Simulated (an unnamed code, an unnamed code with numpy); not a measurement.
# AlGa3P4 (ordered alloy, x = 0.75, cubic ordering, run in its primitive cell, cell built by hand): Seebeck coefficient, 600 K against p-type doping, fitted and tested on a withheld row

The structure was built from a prototype and need not be the compound's stable phase.

System: AlGa3P4 (ordered alloy, x = 0.75, cubic ordering, run in its primitive cell, cell built by hand), 3 Ga, 1 Al and 4 P in the cell, space group P-43m. Cell as run: a = 5.459, b = 5.459, c = 5.459 Å, angles 90.0, 90.0, 90.0°, 8 atoms.

Method: DFT r2SCAN, scalar-relativistic, plane waves, PAW; PAW set soft_1 (unnamed code). Settings shared by all rows: cutoff 500 eV. The valence top is 3-fold degenerate, so holes have several branches whose masses depend on direction. Spin–orbit coupling, left out here, would split a branch off, which lowers the hole density of states and the p-type Seebeck coefficient. Semilocal functionals usually give gaps that are too small, and light masses that are too light along with them. Spin–orbit coupling is left out, which can shift and split bands of the heavier elements.

Boltzmann transport in rigid bands with a constant relaxation time, without phonon drag. Mean of the diagonal.

The table, with one value held back:

```csv
p-type doping (cm⁻³),"Seebeck coefficient, 600 K (μV/K)"
1.000e17,840.5
1.000e18,642.1
3.000e18,547.6
1.000e19,?
3.000e19,350.8
1.000e20,250.9
3.000e20,167.3
1.000e21,104.2
```

**Question.** Fit the rows given and predict the Seebeck coefficient, 600 K at p-type doping = 1.000e19 cm⁻³.

**Law.** For a non-degenerate semiconductor the Seebeck coefficient moves by (k/e) ln 10 = 198 μV/K for each decade of carriers, a straight line in log10 n. Only rows with |S| over 200 μV/K (a picked bound, near the onset of degeneracy) and past any maximum of |S| are used. In symbols, S = c0 + c1 log10 n, with Seebeck coefficient, 600 K in μV/K.

**Fit.** Least squares on 5 rows: the means are 18.5908 for log10 n and 526.38 for the value; the sums about the means are Sxx = 5.66383 and Sxy = -1114.29. So c1 = Sxy/Sxx = -196.738 and c0 = 526.38 − c1 × 18.5908 = 4183.89.

```
p-type doping (cm⁻³)  log10 n  computed     fit  computed − fit
            1.000e17       17     840.5  839.34            1.16
            1.000e18       18     642.1  642.61           -0.51
            3.000e18   18.477     547.6  548.76           -1.16
            3.000e19   19.477     350.8  352.02           -1.22
            1.000e20       20     250.9  249.13            1.77
```

The slope is -197 μV/K a decade, 99 % of the non-degenerate 198.

**Prediction.** At p-type doping = 1.000e19 cm⁻³, log10 n = 19, so the law predicts 445.87 μV/K. The computed value is 444.3 μV/K, 1.57 below the prediction (0.4 % of it). The row lies between fitted rows, so this is an interpolation. The miss is 1.3 times the rms residual of the fit, 1.23.

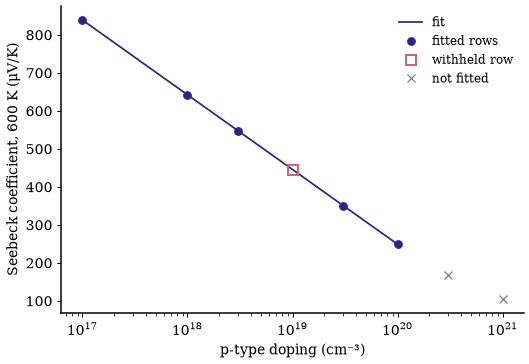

The rows, the fitted law and the withheld row.

Wall times in the study that this comes from, which may hold more runs than are used here (unnamed code, r2SCAN, AlGa3P4, 8 atoms, k-mesh 4×4×4, cutoff 500 eV), all on 4 threads of AMD EPYC (Zen 3), shared host:

| run | dense mesh | runs | wall time |
| --- | --- | --- | --- |
| SCF | – | 1 | 6.6 s |
| cell relaxation | – | 2 | 14 to 27 s each |
| SCF, dense-mesh levels and bands, from a saved state | 8×8×8 | 1 | 32 s |
| SCF and states at listed k-points, from a saved state | – | 3 | 14 to 66 s each |

Each time is that of one step. Some steps read the files of earlier runs, which need not all be listed here.

[Launcher and loader lines and one remark on files are left out of these logs.]

[Logs are printed without paths, hosts, clocks, repeated set-up lines and the standing remarks that a program may print on its own settings, such as how far it seeks lower states.]

[Hosts, paths, dates, database ids (printed as entryN), source tags and the programs' standing remarks are cut or masked in the printed files.]
